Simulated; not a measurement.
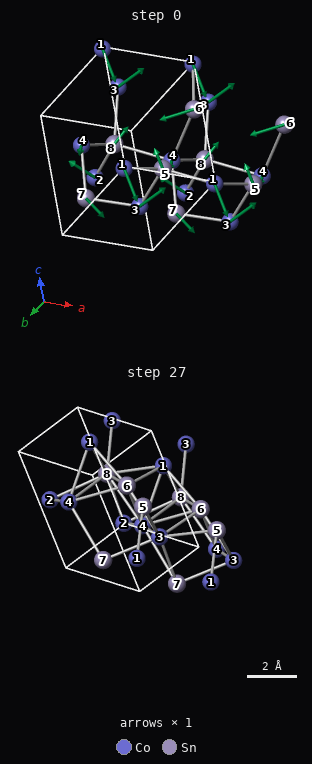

The structure of crystalline CoSn (built on the zinc blende_216 type) (coarse preliminary run) before (top) and after (bottom) a relaxation, at one scale. The green arrows give the displacements (the part carried along by the change of the cell is left out), at their true length.

A ball-and-stick model of the cell of the calculation, reduced to other axes, repeated 2 × 1 × 1 with one cell outlined, seen from a free direction. Lengths and directions refer to the drawn axes.

These are results of DFT PBE, scalar-relativistic, plane waves, PAW, not measurements. Set-up: plane-wave cutoff 420 eV; k-point mesh 6 × 4 × 4; occupations gaussian; smearing width 0.1 eV; no spin polarisation; cell and atoms relaxed; force threshold 0.015 eV/Å; at most 120 steps.

What changed between the two?

Answer. The run was cut off at its time limit before the relaxation converged, so the last structure is only a point on the way. The energy falls by 6.431 eV per cell of the calculation in 26 accepted moves (27 points after the start). Largest force component: 2.2 eV/Å at the start, 0.019 eV/Å at the end. Pressure: 2.93 GPa at the start and 0.04 GPa at the end. The line search rejected the trial step at point 16 of the run. The largest moves relative to the cell, 1.55 Å, are those of Co2 and Co3. Co2 goes roughly along [−3 −1 0]. By element the largest moves are Co 1.55 Å, Sn 1.52 Å. Cell: a 4.097 → 3.375 Å (−17.6 %), b 6.968 → 6.524 Å (−6.4 %), c 7.044 → 7.340 Å (+4.2 %), α 70.1° → 57.6°, β 88.2° → 103.0°, γ 88.4° → 89.8°. Volume −30.4 %. Among the contacts that change: Co3–Sn6 7.555 → 2.615 Å, Co2–Co3 5.798 → 2.664 Å, Co3–Sn6 (another image) 4.875 → 2.603 Å, Co4–Sn6 4.916 → 2.717 Å. New bonds form: Co1–Sn6 (4.55 → 2.52 Å), Co1–Sn8 (4.60 → 2.65 Å), Co1–Sn8 (4.72 → 2.64 Å), Co2–Sn5 (4.85 → 2.66 Å). Bonds break: Co1–Sn5 (2.25 → 4.23 Å). Bond angles that change, for instance: Co2–Sn6–Co4 105.9° → 170.8°, Sn7–Co4–Sn8 114.3° → 176.1°, Co2–Sn8–Co4 112.8° → 57.3°. The space group stays P1 (No. 1).

The PBE cell relaxation behind this (8 atoms in its input) was stopped at its time limit after 23 min of wall time on one thread of Intel Xeon 6975P-C (Granite Rapids), with a peak memory of 1.1 GiB. Command: `dft run input.yaml --threads 1 --pin off --max-ram 2560MiB --backend cpu --events-out ev --progress --plain --runs-dir out`. The host was shared with other jobs. The program was a development build.
